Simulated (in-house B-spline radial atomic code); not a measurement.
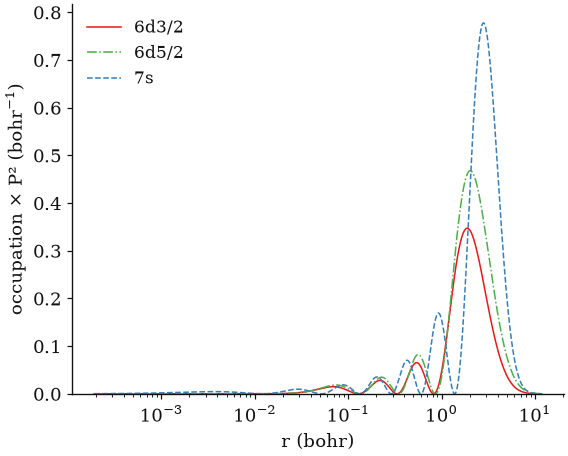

Atomic rutherfordium (Rf) in the configuration [Rn] 5f14 6d2 7s2 (open shells shared over both j by 2j + 1). Theory: Dirac-Coulomb BHandHLYP, spherical density, exact exchange averaged over the configuration, Fermi nucleus, basis-set limit (computed with an in-house B-spline radial code).

```
Z = 104
electrons = 104.0
configuration = [Rn] 5f14 6d2 7s2
hamiltonian = dirac
method = bhandhlyp
spin_polarised = False
nucleus = fermi
rms_radius = 5.953235317554127
mass_number = 267
atomic_mass = 267.121787
speed_of_light = 137.035999084
exact_exchange = averaged over the configuration
```

Launched within a batch that task.json describes:
```bash
python run_scf.py task.json out
```

The plot shows the radial probability densities P² (large components) of 7s, 6d5/2 and 6d3/2, each times its occupation.

> Describe it and give its main numbers.

6d3/2: outer maximum at 1.88 bohr, ⟨r⟩ = 2.63 bohr, 3 nodes, eigenvalue −4.42 eV; 6d5/2: outer maximum at 2.03 bohr, ⟨r⟩ = 2.87 bohr, 3 nodes, eigenvalue −3.71 eV; 7s: outer maximum at 2.80 bohr, ⟨r⟩ = 3.35 bohr, 6 nodes, eigenvalue −6.89 eV.

Timing: the calculation behind this took 6.8 s on one thread (processor not recorded).
